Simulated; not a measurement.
**CH4ClNSiTe: single point in a Gaussian basis from a Python script**

A script is to give a single point in a Gaussian basis; the system is CH4ClNSiTe. SMILES: N[Si]1(Cl)C[Te]1.

Computed with an electronic-structure code, driven from Python. Level of theory: r2SCAN+D3(BJ)/def2-TZVP.

## 1. The structure

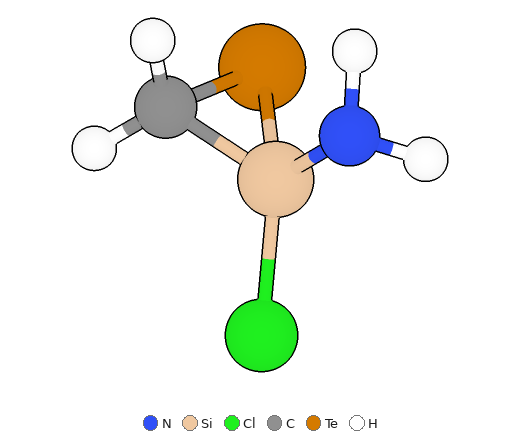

The structure that the script starts from, seen from a chosen angle (nitrogen blue, silicon light orange, chlorine green, carbon grey, tellurium orange, hydrogen white).

The script holds or builds the structure itself.

## 2. The code

ch4clnsite.py reads:

```python
# -*- coding: utf-8 -*-
"""Single point of CH4ClNSiTe in a Gaussian basis."""

import dft

system = (
    dft.Crystal.molecule()
    .atom("N", (0.9959, 1.402, -0.1426))
    .atom("Si", (0.4695, -0.2748, -0.3014))
    .atom("Cl", (1.9208, -1.7197, -0.6157))
    .atom("C", (-0.865, -0.7506, 0.747))
    .atom("Te", (-1.8547, -0.729, -1.2019))
    .atom("H", (0.064, 2.0174, -0.1011))
    .atom("H", (1.4361, 1.7089, -1.0503))
    .atom("H", (-1.2451, 0.0608, 1.4251))
    .atom("H", (-0.833, -1.7613, 1.224))
)

model = system.calculation().basis(gaussian="def2-TZVP").functional("r2scan", dispersion="d3bj")
print(model.to_yaml())
outcome = model.run()
summary = outcome.report

for key in ("converged", "free_energy_ev", "reference_energy_ev", "n_frozen", "n_occupied", "n_virtual"):
    print(f"{key:22s} {summary[key]}")

state = summary["mean_field"]["state"]
print(f"mean field: {state['energy']['hartree']:.7f} Ha, <S^2> = {abs(state['spin_squared']):.4f}, stability: {state.get('stability', {}).get('kind')}")
```

## 3. The run

Run with:

```
$ python ch4clnsite.py
```

The log of the run:

```text
crystal:
  periodic: [false, false, false]
  atoms:
    - { symbol: "N", position_ang: [0.9959, 1.402, -0.1426] }
    - { symbol: Si, position_ang: [0.4695, -0.2748, -0.3014] }
    - { symbol: Cl, position_ang: [1.9208, -1.7197, -0.6157] }
    - { symbol: C, position_ang: [-0.865, -0.7506, 0.747] }
    - { symbol: Te, position_ang: [-1.8547, -0.729, -1.2019] }
    - { symbol: H, position_ang: [0.064, 2.0174, -0.1011] }
    - { symbol: H, position_ang: [1.4361, 1.7089, -1.0503] }
    - { symbol: H, position_ang: [-1.2451, 0.0608, 1.4251] }
    - { symbol: H, position_ang: [-0.833, -1.7613, 1.224] }
basis:
  gaussian:
    orbitals: def2-TZVP
hamiltonian:
  xc: r2scan
  dispersion: d3bj

DeckWarning: the engine holds no damping parameters fitted to this dispersion correction and functional, so the run takes those fitted to r2scan beside the three-body term, which d3bj leaves out (hamiltonian.dispersion, under Limitations)
converged              True
free_energy_ev         -30289.49780557647
reference_energy_ev    -30289.414000395365
n_frozen               0
n_occupied             [36, 36]
n_virtual              [174, 174]
mean field: -1113.1154336 Ha, <S^2> = 0.0000, stability: minimum
```

(Warnings from the package without file and line.)

Run time: 17 s. Hardware: 1 thread of Arm Neoverse V1, shared host; peak memory 0.36 GiB.

## 4. The run's own record

From the engine's report, whether the script printed it or not:

```
             item         value
SCF cycles in all            23
         orbitals           210
total energy (eV)  -30289.49781
```

## 5. Again, from the shell

The engine's input of that run, saved to a file, gives the whole log.

input.yaml reads:

```yaml
crystal:
  periodic: [false, false, false]
  atoms:
    - { symbol: "N", position_ang: [0.9959, 1.402, -0.1426] }
    - { symbol: Si, position_ang: [0.4695, -0.2748, -0.3014] }
    - { symbol: Cl, position_ang: [1.9208, -1.7197, -0.6157] }
    - { symbol: C, position_ang: [-0.865, -0.7506, 0.747] }
    - { symbol: Te, position_ang: [-1.8547, -0.729, -1.2019] }
    - { symbol: H, position_ang: [0.064, 2.0174, -0.1011] }
    - { symbol: H, position_ang: [1.4361, 1.7089, -1.0503] }
    - { symbol: H, position_ang: [-1.2451, 0.0608, 1.4251] }
    - { symbol: H, position_ang: [-0.833, -1.7613, 1.224] }
basis:
  gaussian: { orbitals: def2-TZVP }
hamiltonian:
  xc: r2scan
  dispersion: d3bj
```

Run with:

```
$ dft run input.yaml --threads 1 --pin off --max-ram 4096MiB --backend cpu --events-out ev --progress --plain --runs-dir out
```

The log of the run, shortened:

```text
Warning: the engine holds no damping parameters fitted to this dispersion correction and functional, so the run takes those fitted to r2scan beside the three-body term, which d3bj leaves out (hamiltonian.dispersion, under Limitations)
Warning: RAYON_NUM_THREADS=1 ignored (pool sized by the plan → 1); use --threads N
[...]
Functional definition: r2SCAN
[...]
1405 factors; their error is unknown
[...]
mean field -30289.41398891 eV, -1113.1154331901 hartree, gradient 2.6e-5 eV, S^2 0.000000; 0 other end points of the search recorded, 0 dependent functions left out
reference -30289.41400040 eV, -1113.1154336123 hartree; 36, 36 occupied and 174, 174 virtual orbitals, 1405 factors
Total energy: -30289.49780558 eV, -1113.1185133959 hartree
```

Wall time 16 s (1 thread of Arm Neoverse V1, shared host); peak memory 0.3 GiB.

Script and command line differ by 0.000 meV in the energy.

## 6. Results

| quantity | value |
| --- | --- |
| total energy | -30289.4978 eV |

**Reading.** The run converged in 23 cycles with 210 orbitals. Reading the output:
- The geometry is a force-field or estimated start, not a minimum of this method, and the basis set is short of its limit.
- def2 sets replace the cores of elements past krypton by effective core potentials.
- Total less reference energy is the dispersion correction.
- A dispersion term here runs with damping parameters fitted for another variant or functional.
